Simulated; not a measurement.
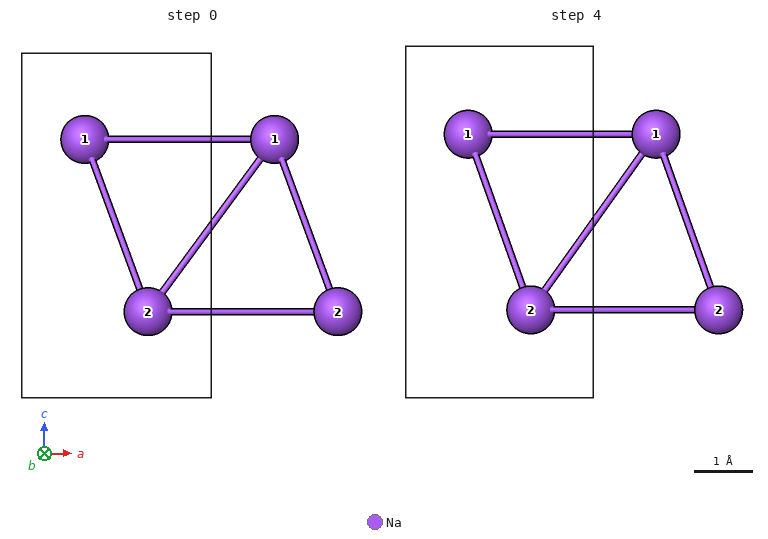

The structure of a crystal of Na (built on the hcp type) before (left) and after (right) a relaxation, at one scale.

The picture is a ball-and-stick view of the cell of the calculation, repeated 2 × 1 × 1 with one cell outlined, seen along the b axis.

Method: DFT PBE, spin-orbit coupling, plane waves, PAW.

Input file:
```yaml
crystal:
  lattice:
    - [3.7899866244, 0.0, 0.0]
    - [-1.8949933122, 3.2822246967, 0.0]
    - [0.0, 0.0, 5.9564355875]
  atoms:
    - { symbol: Na, position: [0.3333333333, 0.6666666667, 0.75] }
    - { symbol: Na, position: [0.6666666667, 0.3333333333, 0.25] }
basis:
  ecutwfc: 600
  ecutrho_ratio: 5
kpoints:
  mp_grid: { grid: [12, 12, 8] }
hamiltonian:
  xc: pbe
scf:
  occupations: { method: gaussian, width: 0.05 }
output:
  forces: true
  stress: true
  eigenvalues: true
  populations: true
magnetization:
  noncollinear: true
  spin_orbit: true
relax:
  f_tol: 0.02
  max_steps: 40
  cell: { stress_tol: 0.2, fix: [volume] }
```

**Summarise the run.**

No atom moves by more than 0.005 Å relative to the cell. The drawn cell changes at constant volume: a = b 3.790 → 3.752 Å (−1.0 %), c 5.956 → 6.077 Å (+2.0 %). Among the contacts that change: Na1–Na1 3.790 → 3.752 Å, Na1–Na2 3.696 → 3.732 Å. The space group stays P6_3/mmc (No. 194). After 3 accepted moves (4 points after the start) the energy has fallen by 1.1 meV per atom. All forces vanish by symmetry, so only the cell relaxes. The pressure goes from 0.00 to 0.00 GPa. At 1 point the geometry stayed and the basis and grid were re-selected for the new cell (energy shift of less than 0.05 meV per atom at most each time). The run took of the order of 3 core-minutes on a shared host.
